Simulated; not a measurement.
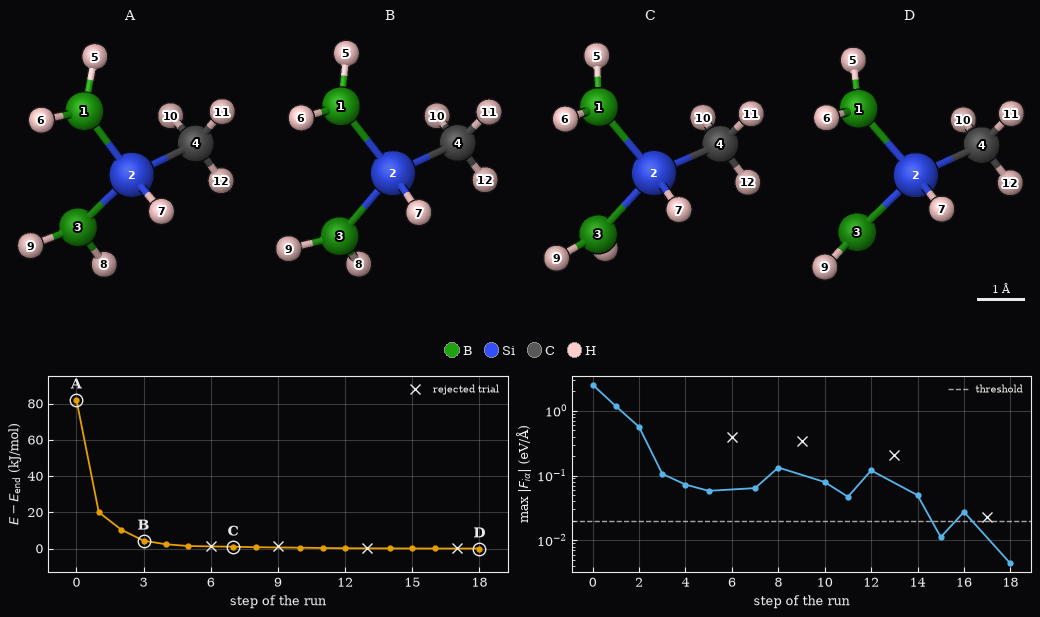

Frames of a relaxation of CH$_{8}$B$_{2}$Si, marked on the history of the run. Style: ball-and-stick. Shown at a tilt.

The run prepares the start of a later molecular dynamics calculation, from a guessed geometry.

Level of theory: RKS B3LYP/6-31G*.

Input file:
```yaml
crystal:
  periodic: [false, false, false]
  atoms:
    - { symbol: B, position_ang: [-1.1378, 1.4484, -0.0451] }
    - { symbol: Si, position_ang: [0.2952, 0.2737, 0.2168] }
    - { symbol: B, position_ang: [-0.2003, -1.005, 1.5812] }
    - { symbol: C, position_ang: [0.7468, -0.6137, -1.378] }
    - { symbol: H, position_ang: [-1.7001, 1.5579, -1.1345] }
    - { symbol: H, position_ang: [-1.5787, 2.1718, 0.837] }
    - { symbol: H, position_ang: [1.5108, 1.0397, 0.6431] }
    - { symbol: H, position_ang: [0.5482, -1.951, 1.6952] }
    - { symbol: H, position_ang: [-0.6603, -0.5784, 2.6265] }
    - { symbol: H, position_ang: [-0.2184, -1.198, -1.6706] }
    - { symbol: H, position_ang: [0.9301, 0.1111, -2.1398] }
    - { symbol: H, position_ang: [1.5415, -1.3117, -1.1979] }
basis:
  gaussian: { orbitals: "6-31G*" }
hamiltonian:
  xc: b3lyp
relax:
  f_tol: 0.02
  max_steps: 40
scf:
  lower_state_search: "off"
output:
  orbitals: {}
```

Command:
```bash
dft run input.yaml --threads 1 --pin off --max-ram 2048MiB --backend cpu --events-out ev --progress --plain --runs-dir out
```

Question: Describe the path.

Answer: The atom that moves furthest after the best rigid fit is H8 (1.08 Å). By element the largest moves are H 1.08 Å, B 0.16 Å, C 0.13 Å, Si 0.10 Å. Among the contacts that change: B1–Si2 1.871 → 2.022 Å, Si2–B3 1.934 → 2.022 Å, C4–H10 1.166 → 1.096 Å, B1–H5 1.231 → 1.197 Å. Among the angles between lasting bonds that change: H11–C4–H12 115.7° → 107.7°, Si2–B3–H8 115.1° → 122.0°, B1–Si2–B3 108.5° → 102.2°. Among other motions, groups turn about B1–Si2 by about 20°. After 14 accepted moves (18 points after the start) the energy has fallen by 82.2 kJ/mol. The largest force component goes from 2.5 to 0.0044 eV/Å. The line search rejected the trial steps at points 6, 9, 13, 17 of the run, counted from 0. Cost: 49 s on 1 thread of Intel(R) Xeon(R) 6975P-C (Granite Rapids), with other jobs on the host, peak memory 0.17 GiB. From step 0 to 3: B3 moves most (0.22 Å), energy −77.9 kJ/mol. From step 3 to 7: H8 moves most (0.49 Å), energy −3.34 kJ/mol. From step 7 to 18: H8 moves most (0.47 Å), energy −0.96 kJ/mol.

```json
{"step": "0", "E − E(0), kJ/mol": "0.00", "largest force component, eV/Å": "2.5254", "note": ""}
{"step": "1", "E − E(0), kJ/mol": "-62.16", "largest force component, eV/Å": "1.1738", "note": ""}
{"step": "2", "E − E(0), kJ/mol": "-71.77", "largest force component, eV/Å": "0.5620", "note": ""}
{"step": "3", "E − E(0), kJ/mol": "-77.90", "largest force component, eV/Å": "0.1061", "note": ""}
{"step": "4", "E − E(0), kJ/mol": "-79.86", "largest force component, eV/Å": "0.0724", "note": ""}
{"step": "5", "E − E(0), kJ/mol": "-80.85", "largest force component, eV/Å": "0.0580", "note": ""}
{"step": "6", "E − E(0), kJ/mol": "-80.65", "largest force component, eV/Å": "0.3972", "note": "rejected"}
{"step": "7", "E − E(0), kJ/mol": "-81.24", "largest force component, eV/Å": "0.0639", "note": ""}
{"step": "8", "E − E(0), kJ/mol": "-81.49", "largest force component, eV/Å": "0.1328", "note": ""}
{"step": "9", "E − E(0), kJ/mol": "-80.75", "largest force component, eV/Å": "0.3398", "note": "rejected"}
{"step": "10", "E − E(0), kJ/mol": "-81.75", "largest force component, eV/Å": "0.0793", "note": ""}
{"step": "11", "E − E(0), kJ/mol": "-81.93", "largest force component, eV/Å": "0.0469", "note": ""}
{"step": "12", "E − E(0), kJ/mol": "-82.05", "largest force component, eV/Å": "0.1197", "note": ""}
{"step": "13", "E − E(0), kJ/mol": "-81.78", "largest force component, eV/Å": "0.2080", "note": "rejected"}
{"step": "14", "E − E(0), kJ/mol": "-82.14", "largest force component, eV/Å": "0.0497", "note": ""}
{"step": "15", "E − E(0), kJ/mol": "-82.18", "largest force component, eV/Å": "0.0112", "note": ""}
{"step": "16", "E − E(0), kJ/mol": "-82.20", "largest force component, eV/Å": "0.0274", "note": ""}
{"step": "17", "E − E(0), kJ/mol": "-82.20", "largest force component, eV/Å": "0.0226", "note": "rejected"}
{"step": "18", "E − E(0), kJ/mol": "-82.20", "largest force component, eV/Å": "0.0044", "note": ""}
```
